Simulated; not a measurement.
**Geometry relaxation of AlN3H8O (part 1 of 2)**

System: AlN3H8O.
Method: RKS BHLYP/def2-SVP.

The input holds or restrains some coordinates. It belongs to a series of runs on one base structure; here: pulled along the bonds that form and break, towards end A.

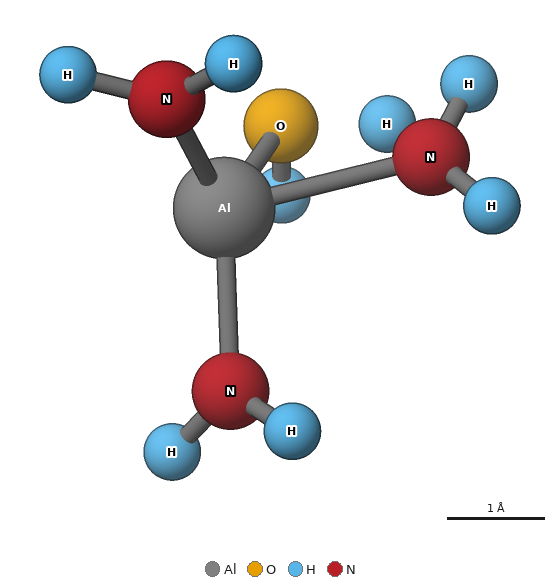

Fig. 1: The input geometry (ball-and-stick view, seen at a tilt). Sticks mark near contacts.

## Summary

- outcome: converged under the restraints of the input
- total energy: −13237.1531 eV
- mean-field energy: −13237.1531 eV
- largest force (length of the vector) at the end, held atoms and coordinates included: 1.018 eV/Å
- hardware: 4 threads of Arm Neoverse V1, 24 GiB of memory available, shared host
- wall time: 36 s (CPU time 2.3 min)
- peak memory: 0.26 GiB

## Input
```yaml
crystal:
  periodic: [false, false, false]
  atoms:
    - { symbol: Al, position_ang: [0.0, 0.0, 0.0] }
    - { symbol: O, position_ang: [0.0, 0.0, 2.13] }
    - { symbol: H, position_ang: [-0.9095, -0.2814, 2.4671] }
    - { symbol: "N", position_ang: [1.6627, 0.0, -0.96] }
    - { symbol: H, position_ang: [2.1293, -0.9179, -1.2118] }
    - { symbol: H, position_ang: [2.1141, 0.9179, -1.2382] }
    - { symbol: "N", position_ang: [-1.6627, 0.0, -0.96] }
    - { symbol: H, position_ang: [-2.3316, -0.8164, -0.8614] }
    - { symbol: H, position_ang: [-1.9118, 0.8164, -1.5886] }
    - { symbol: "N", position_ang: [0.0995, 2.1044, 0.7] }
    - { symbol: H, position_ang: [0.493, 2.3259, 1.659] }
    - { symbol: H, position_ang: [-0.2465, 2.8877, 0.0753] }
    - { symbol: H, position_ang: [0.0609, 1.2889, 1.7979] }
basis:
  gaussian: { orbitals: def2-SVP }
hamiltonian:
  xc: { name: BHLYP }
relax:
  f_tol: 0.15
  max_steps: 25
  restrain:
    - { distance: [0, 9], at: 3.12, k: 30.0 }
    - { distance: [12, 1], at: 2.21, k: 30.0 }
    - { distance: [0, 1], at: 1.78, k: 30.0 }
    - { distance: [12, 9], at: 1.06, k: 30.0 }
output:
  orbitals: {}
```

Run as:
```bash
dft run input.yaml --threads 4 --pin off --max-ram 5120MiB --backend cpu --events-out ev --progress --plain --runs-dir out
```

## What the program printed
```
The last accepted step is kept in [file] (removed where the run ends without a failure and the disk answers)
Engine: dft, aarch64-unknown-linux-gnu
Functional definition: BHLYP
  parameter a = 0.5
  exchange = (1 - a)*b88_x + a*exact_x
  correlation = lyp_c
1227 factors; integrals over basis functions are off by at most 3.6e-4 eV
mean field evaluation 1: about -13219.7249 eV, gradient 8.0e1 eV
mean field evaluation 2: about -13216.6605 eV, gradient 8.7e1 eV
mean field evaluation 4: about -13232.5071 eV, gradient 2.2e0 eV
mean field evaluation 8: about -13232.5586 eV, gradient 1.5e-1 eV
mean field evaluation 16: about -13232.5587 eV, gradient 7.5e-5 eV
mean field -13232.55866678 eV, -486.2875616538 hartree, gradient 7.5e-5 eV, S^2 0.000000; 0 other end points of the search recorded, 0 dependent functions left out
the calculation of the forces begins
reference -13232.55886049 eV, -486.2875687723 hartree; 25, 25 occupied and 89, 89 virtual orbitals, 1227 factors
relax step   1: F+E_penalty+E_count = -13232.55866678 eV  Δ(F+E_penalty+E_count) = +0.000e0 eV  max|allowed force component| = 4.150e0 eV/Å  E_restraint = 26.96511608 eV  max|allowed force component, restraints' pulls added| = 2.806e1 eV/Å  Δτ_max = 0.0000 Å  (28 SCF iters, accepted)
  distance Al 0 - N 9 = 2.2200 Å
  distance H 12 - O 1 = 1.3324 Å
  distance Al 0 - O 1 = 2.1300 Å
  distance H 12 - N 9 = 1.3682 Å
these checks for a lower state are left out or cut short: starts, cluster_reference, orbital_swaps, neighbouring_geometries, increment
1227 factors; integrals over basis functions are off by at most 3.5e-4 eV
mean field -13232.37414736 eV, -486.2807806900 hartree, gradient 1.7e-5 eV, S^2 0.000000; 0 other end points of the search recorded, 0 dependent functions left out
[... from here on the field's lines of each further geometry are left out, up to the last ...]
relax step   2: F+E_penalty+E_count = -13232.37414736 eV  Δ(F+E_penalty+E_count) = +1.845e-1 eV  max|allowed force component| = 4.524e0 eV/Å  E_restraint = 11.04684550 eV  max|allowed force component, restraints' pulls added| = 1.859e1 eV/Å  Δτ_max = 0.1947 Å  (37 SCF iters, accepted)
relax step   3: F+E_penalty+E_count = -13233.16030268 eV  Δ(F+E_penalty+E_count) = -7.862e-1 eV  max|allowed force component| = 4.843e0 eV/Å  E_restraint = 2.85548297 eV  max|allowed force component, restraints' pulls added| = 7.300e0 eV/Å  Δτ_max = 0.1947 Å  (31 SCF iters, accepted)
relax step   4: F+E_penalty+E_count = -13234.70122541 eV  Δ(F+E_penalty+E_count) = -1.541e0 eV  max|allowed force component| = 3.231e0 eV/Å  E_restraint = 0.34740476 eV  max|allowed force component, restraints' pulls added| = 3.494e0 eV/Å  Δτ_max = 0.1950 Å  (30 SCF iters, accepted)
relax step   5: F+E_penalty+E_count = -13235.95525300 eV  Δ(F+E_penalty+E_count) = -1.254e0 eV  max|allowed force component| = 3.352e0 eV/Å  E_restraint = 0.03655401 eV  max|allowed force component, restraints' pulls added| = 2.236e0 eV/Å  Δτ_max = 0.1949 Å  (30 SCF iters, accepted)
relax step   6: F+E_penalty+E_count = -13236.35148587 eV  Δ(F+E_penalty+E_count) = -3.962e-1 eV  max|allowed force component| = 2.294e0 eV/Å  E_restraint = 0.02847543 eV  max|allowed force component, restraints' pulls added| = 1.107e0 eV/Å  Δτ_max = 0.2000 Å  (30 SCF iters, accepted)
relax step   7: F+E_penalty+E_count = -13236.60662457 eV  Δ(F+E_penalty+E_count) = -2.551e-1 eV  max|allowed force component| = 1.406e0 eV/Å  E_restraint = 0.02660477 eV  max|allowed force component, restraints' pulls added| = 1.227e0 eV/Å  Δτ_max = 0.1945 Å  (29 SCF iters, accepted)
relax step   8: F+E_penalty+E_count = -13236.77232679 eV  Δ(F+E_penalty+E_count) = -1.657e-1 eV  max|allowed force component| = 1.310e0 eV/Å  E_restraint = 0.02272676 eV  max|allowed force component, restraints' pulls added| = 1.085e0 eV/Å  Δτ_max = 0.1992 Å  (29 SCF iters, accepted)
relax step   9: F+E_penalty+E_count = -13236.87199851 eV  Δ(F+E_penalty+E_count) = -9.967e-2 eV  max|allowed force component| = 1.149e0 eV/Å  E_restraint = 0.02079657 eV  max|allowed force component, restraints' pulls added| = 6.983e-1 eV/Å  Δτ_max = 0.2000 Å  (29 SCF iters, accepted)
relax step  10: F+E_penalty+E_count = -13236.97276284 eV  Δ(F+E_penalty+E_count) = -1.008e-1 eV  max|allowed force component| = 9.773e-1 eV/Å  E_restraint = 0.02088265 eV  max|allowed force component, restraints' pulls added| = 3.521e-1 eV/Å  Δτ_max = 0.1997 Å  (29 SCF iters, accepted)
relax step  11: F+E_penalty+E_count = -13237.03310527 eV  Δ(F+E_penalty+E_count) = -6.034e-2 eV  max|allowed force component| = 1.000e0 eV/Å  E_restraint = 0.02255828 eV  max|allowed force component, restraints' pulls added| = 2.501e-1 eV/Å  Δτ_max = 0.1995 Å  (29 SCF iters, accepted)
relax step  12: F+E_penalty+E_count = -13237.07012484 eV  Δ(F+E_penalty+E_count) = -3.702e-2 eV  max|allowed force component| = 9.466e-1 eV/Å  E_restraint = 0.02352570 eV  max|allowed force component, restraints' pulls added| = 2.586e-1 eV/Å  Δτ_max = 0.2000 Å  (29 SCF iters, accepted)
relax step  13: F+E_penalty+E_count = -13237.10201618 eV  Δ(F+E_penalty+E_count) = -3.189e-2 eV  max|allowed force component| = 9.049e-1 eV/Å  E_restraint = 0.02860969 eV  max|allowed force component, restraints' pulls added| = 1.898e-1 eV/Å  Δτ_max = 0.2000 Å  (29 SCF iters, accepted)
relax step  14: F+E_penalty+E_count = -13237.11228966 eV  Δ(F+E_penalty+E_count) = -1.027e-2 eV  max|allowed force component| = 1.144e0 eV/Å  E_restraint = 0.02107734 eV  max|allowed force component, restraints' pulls added| = 2.870e-1 eV/Å  Δτ_max = 0.2000 Å  (29 SCF iters, accepted)
relax step  15: F+E_penalty+E_count = -13237.12518885 eV  Δ(F+E_penalty+E_count) = -1.290e-2 eV  max|allowed force component| = 8.919e-1 eV/Å  E_restraint = 0.02416505 eV  max|allowed force component, restraints' pulls added| = 2.552e-1 eV/Å  Δτ_max = 0.2000 Å  (30 SCF iters, accepted)
relax step  16: F+E_penalty+E_count = -13237.13756421 eV  Δ(F+E_penalty+E_count) = -1.238e-2 eV  max|allowed force component| = 9.759e-1 eV/Å  E_restraint = 0.02404173 eV  max|allowed force component, restraints' pulls added| = 5.238e-2 eV/Å  Δτ_max = 0.1166 Å  (30 SCF iters, accepted)
relax step  17: F+E_penalty+E_count = -13237.11546769 eV  Δ(F+E_penalty+E_count) = +2.210e-2 eV  max|allowed force component| = 1.059e0 eV/Å  E_restraint = 0.02388137 eV  max|allowed force component, restraints' pulls added| = 1.059e0 eV/Å  Δτ_max = 0.1911 Å  (29 SCF iters, rejected (line search))
relax step  18: F+E_penalty+E_count = -13237.14178437 eV  Δ(F+E_penalty+E_count) = -4.220e-3 eV  max|allowed force component| = 1.023e0 eV/Å  E_restraint = 0.02468185 eV  max|allowed force component, restraints' pulls added| = 1.532e-1 eV/Å  Δτ_max = 0.0745 Å  (30 SCF iters, accepted)
relax step  19: F+E_penalty+E_count = -13237.14451477 eV  Δ(F+E_penalty+E_count) = -2.730e-3 eV  max|allowed force component| = 1.035e0 eV/Å  E_restraint = 0.02464113 eV  max|allowed force component, restraints' pulls added| = 2.847e-1 eV/Å  Δτ_max = 0.0984 Å  (29 SCF iters, accepted)
the calculation of the forces begins
reference -13237.15310099 eV, -486.4564039969 hartree; 25, 25 occupied and 89, 89 virtual orbitals, 1227 factors
relax step  20: F+E_penalty+E_count = -13237.15290148 eV  Δ(F+E_penalty+E_count) = -8.387e-3 eV  max|allowed force component| = 9.459e-1 eV/Å  E_restraint = 0.02544091 eV  max|allowed force component, restraints' pulls added| = 7.207e-2 eV/Å  Δτ_max = 0.1381 Å  (30 SCF iters, accepted)
  distance Al 0 - N 9 = 3.1070 Å
  distance H 12 - O 1 = 2.2104 Å
  distance Al 0 - O 1 = 1.7516 Å
  distance H 12 - N 9 = 1.0332 Å
1227 factors; integrals over basis functions are off by at most 6.3e-4 eV
mean field evaluation 160: about -13237.1526 eV, gradient 3.9e-1 eV
```

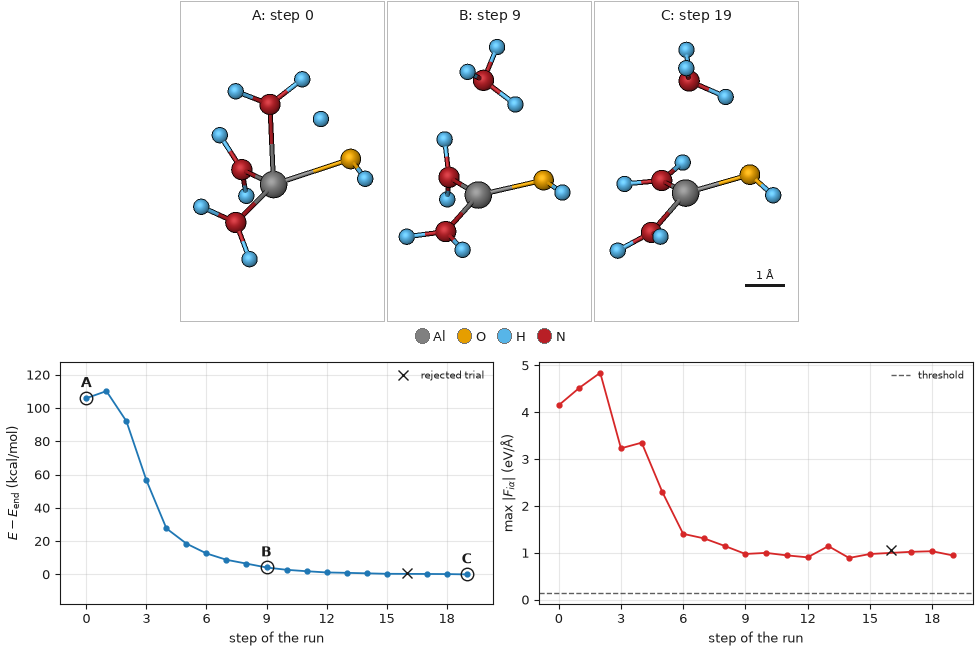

Fig. 2: Frames of the restrained relaxation (ball-and-stick view, seen at a tilt) above the curves, on which the letters mark them (the first geometry is step 0 here and step 1 in the log).

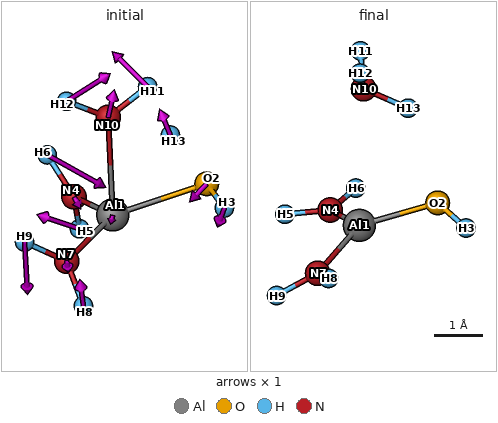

Fig. 3: Before (left) and after (right) the restrained relaxation, at one scale (ball-and-stick view, seen at a tilt). The pink arrows give the displacements, at true length. The atom that moves furthest after the best rigid fit is H6 (1.54 Å). Largest moves by element: H 1.54 Å, N 0.69 Å, O 0.57 Å, Al 0.23 Å. Distances before and after: Al1–N10 2.220 → 3.107 Å, Al1–O2 2.130 → 1.752 Å, N10–H13 1.368 → 1.033 Å, Al1–N4 1.920 → 1.763 Å. New bonds form: N10–H13 (1.37 → 1.03 Å). Bonds break: Al1–N10 (2.22 → 3.11 Å). Among the angles that change: Al1–O2–H3 109.5° → 122.9°, H11–N10–H12 120.0° → 107.7°, H5–N4–H6 120.0° → 110.1°. After 19 geometry steps the energy has fallen by 105.9 kcal/mol. Largest force component: 4.2 eV/Å at the start, 0.95 eV/Å at the end. The line search rejected the trial step at point 16 (counted from 0) and went back. (Atoms are counted from 1 in the order of the input.)

```
mean field -13237.15290148 eV, -486.4563966648 hartree, gradient 7.1e-6 eV, S^2 0.000000; 1 other end points of the search recorded, 0 dependent functions left out
the calculation of the forces begins
reference -13237.15310099 eV, -486.4564039969 hartree; 25, 25 occupied and 89, 89 virtual orbitals, 1227 factors
Total energy: -13237.15310099 eV, -486.4564039969 hartree
Atom 0 at    -0.054269    -0.187282    -0.107417 Å, force    -0.020867     0.337077     0.945853 eV/Å
Atom 1 at    -0.090161    -0.224615     1.643411 Å, force    -0.015466    -0.005023    -0.780555 eV/Å
Atom 2 at    -0.748077    -0.702708     2.137366 Å, force     0.034791     0.019122    -0.041850 eV/Å
Atom 3 at     1.531640    -0.286182    -0.871397 Å, force    -0.016543     0.003709     0.008790 eV/Å
Atom 4 at     1.727696    -0.144734    -1.847267 Å, force     0.006370     0.007285     0.000247 eV/Å
Atom 5 at     2.390216    -0.330276    -0.349094 Å, force     0.011494    -0.018805    -0.009247 eV/Å
Atom 6 at    -1.550883    -0.342716    -1.035952 Å, force     0.039510    -0.020963     0.024416 eV/Å
Atom 7 at    -2.474494    -0.161711    -0.681955 Å, force    -0.014019     0.005613    -0.003399 eV/Å
Atom 8 at    -1.596067    -0.524419    -2.024530 Å, force    -0.004375     0.014114    -0.000956 eV/Å
Atom 9 at     0.059029     2.699307     1.036336 Å, force    -0.029966    -0.918675     0.436647 eV/Å
Atom 10 at     0.937057     3.194763     1.103704 Å, force     0.001837     0.003015    -0.003352 eV/Å
Atom 11 at    -0.681746     3.358491     1.230554 Å, force     0.000347    -0.000895    -0.002006 eV/Å
Atom 12 at     0.047459     1.977581     1.775539 Å, force     0.006886     0.574424    -0.574588 eV/Å
Dipole moment:    -0.175067     0.212986     0.069619 e Å
```

## Trajectory as extended XYZ (Å, eV, eV/Å), 17 of the 20 frames kept, from step=1 to step=20
```
13
Properties=species:S:1:pos:R:3:forces:R:3 step=1 energy=-13232.55867
Al    0.0000    0.0000    0.0000    0.7267   4.1501  -0.6667
O     0.0000    0.0000    2.1300   -1.7285   0.4495  -1.8014
H    -0.9095   -0.2814    2.4671    2.1432   1.0073  -0.6686
N     1.6627    0.0000   -0.9600   -0.9634  -1.1806   0.7845
H     2.1293   -0.9179   -1.2118   -0.4801   2.3794   0.1191
H     2.1141    0.9179   -1.2382   -0.6535  -2.2424   0.6669
N    -1.6627    0.0000   -0.9600    0.7263  -1.0593   1.2178
H    -2.3316   -0.8164   -0.8614    0.9411   2.1485  -0.7530
H    -1.9118    0.8164   -1.5886    0.2090  -2.0397   1.2764
N     0.0995    2.1044    0.7000    0.5030  -1.8408   0.3665
H     0.4930    2.3259    1.6590    0.7500   2.2970  -2.1151
H    -0.2465    2.8877    0.0753    0.3197  -1.1486   2.3975
H     0.0609    1.2889    1.7979   -2.4934  -2.9202  -0.8238
13
Properties=species:S:1:pos:R:3:forces:R:3 step=2 energy=-13232.37415
Al   -0.0001   -0.1758    0.0131    0.4529   3.7860   0.1390
O    -0.0146   -0.1658    2.0290   -1.5023  -0.0842  -1.9117
H    -0.9012   -0.2817    2.4646    1.6285   0.0904  -0.9494
N     1.6455   -0.0198   -0.9457   -1.1553  -0.8113   0.8789
H     2.1293   -0.8948   -1.2148   -0.1575   1.4825   0.0063
H     2.0983    0.8873   -1.2235   -0.7238  -1.8730   0.6522
N    -1.6485   -0.0173   -0.9408    1.0593  -0.6982   1.0687
H    -2.3276   -0.7957   -0.8720    0.4038   1.3693  -0.4809
H    -1.9019    0.7883   -1.5669    0.3747  -1.7602   1.0674
N     0.1114    2.2399    0.7822    0.9546  -4.5237   1.3985
H     0.5282    2.4007    1.6734    2.4014   4.1708  -0.1553
H    -0.2521    2.9121    0.1078   -0.5880  -0.1220   1.8173
H     0.0307    1.4480    1.7028   -3.1481  -1.0264  -3.5309
13
Properties=species:S:1:pos:R:3:forces:R:3 step=3 energy=-13233.16030
Al   -0.0045   -0.3103    0.0331    0.3360   3.5143   0.1409
O    -0.0289   -0.3336    1.9388   -1.4521  -0.2778  -1.7241
H    -0.8836   -0.2912    2.4446    1.5589  -0.2921  -1.2636
N     1.6244   -0.0332   -0.9292   -1.2003  -0.8567   0.9152
H     2.1279   -0.8787   -1.2142   -0.0184   0.9784  -0.0334
H     2.0837    0.8596   -1.2115   -0.7742  -1.4877   0.6510
N    -1.6299   -0.0281   -0.9235    1.0741  -0.7070   1.0356
H    -2.3248   -0.7792   -0.8763    0.1345   0.9369  -0.2973
H    -1.8917    0.7620   -1.5513    0.5162  -1.4442   0.8558
N     0.1310    2.3378    0.8596    0.5199  -3.5568   0.3260
H     0.5902    2.4933    1.6927    3.4810   4.8431   0.9724
H    -0.2685    2.9167    0.1338   -0.5631  -0.1039   1.5475
H    -0.0278    1.6103    1.6126   -3.6124  -1.5464  -3.1259
13
Properties=species:S:1:pos:R:3:forces:R:3 step=5 energy=-13235.95525
Al   -0.0077   -0.3655   -0.0198    0.1736   1.7413   0.3260
O    -0.0437   -0.5175    1.7277   -0.9099  -0.0227  -0.2368
H    -0.8166   -0.3659    2.3048    0.9530  -0.4042  -0.9710
N     1.5605   -0.1173   -0.8795   -0.3713  -0.5610   0.2537
H     2.1263   -0.8802   -1.2139    0.0351   0.0361  -0.0263
H     2.0004    0.7579   -1.1289   -0.2521  -0.1395   0.2623
N    -1.5822   -0.0918   -0.8637    0.2368  -0.4410   0.3844
H    -2.3392   -0.7572   -0.8451   -0.0968   0.1478   0.1174
H    -1.8108    0.6464   -1.5153    0.3081  -0.2694  -0.0290
N     0.1371    2.5336    1.0192   -0.0997  -3.3518   1.9975
H     0.8273    2.7988    1.7057    0.0508   1.1775  -1.0680
H    -0.2777    3.0003    0.2417    0.0329   0.4771   0.4344
H    -0.2762    1.6838    1.4763   -0.0604   1.6098  -1.4448
```
